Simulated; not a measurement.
# Work function of Sc/Pd(111)

A slab of Sc/Pd(111) between vacuum on both sides (RPBE, 6 × 6 k-points in the plane). The curve is the electrostatic potential energy of an electron, averaged over planes parallel to the surface; zero is the Fermi level.

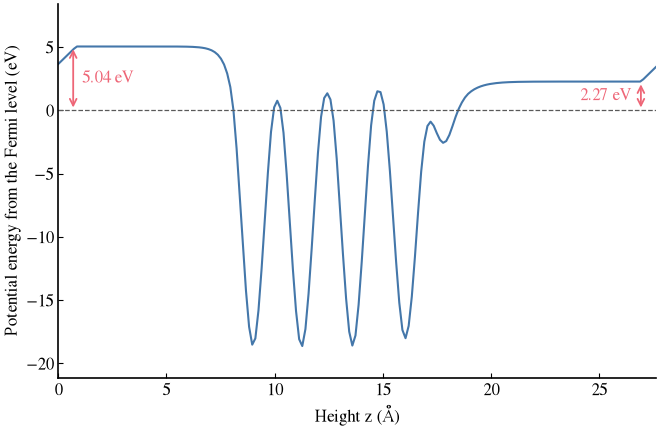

Away from the slab the potential is flat, and its height above the Fermi level is the work function: 2.27 eV on the upper face and 5.04 eV on the lower one. The difference of 2.77 eV is the step that the slab's dipole makes between its two sides. The kink at the cell's edge is the counter-step of the dipole correction. There is one Sc atom to 26.2 Å² of surface. Sc sits on the upper face alone, in fcc hollows; whether it would rather sit elsewhere isn't told here. The lower face is bare. Near the atoms the curve depends on how their cores are smoothed; only its flat parts count here. With so few layers the work function can still change by about a tenth of an eV as the slab grows.

Unless a measurement is named, the values are calculated.

Run time: 2.7 min on 4 threads of Intel Xeon Platinum 8559C (Emerald Rapids), shared host (relaxation of atoms and DOS, RPBE, ScPd16, 17 atoms, k-mesh 6×6×1, cutoff 420 eV).
